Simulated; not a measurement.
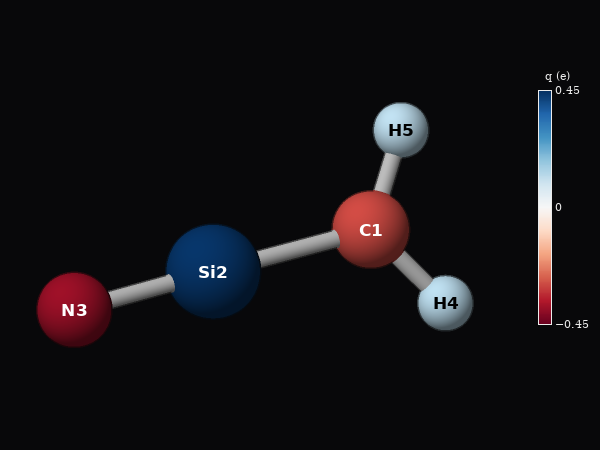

Atoms are coloured by their Mulliken charges. Charge 0, doublet. Geometry: atoms displaced at random (about 0.015 Å) from a stationary point of GFN2-xTB. Properties computed with UHF-CCSD(T), frozen core/def2-TZVPP.

Which atom carries the highest charge (most positive or least negative)?

Si2 (0.44 e).

And the lowest?

N3 (−0.39 e).

Give the Mulliken charges atom by atom.

```tsv
atom	value (e)
C1	−0.30
Si2	0.44
N3	−0.39
H4	0.13
H5	0.12
```

The determinant isn't a pure spin state (⟨S²⟩ up to 1.66).

Mulliken values depend strongly on the basis set and can even reverse the polarity of a bond.

Timing: the CCSD(T)/def2-TZVPP run behind this (5 atoms in its input) took 93 s (wall time) on 4 threads (processor not recorded). The program was a development build.
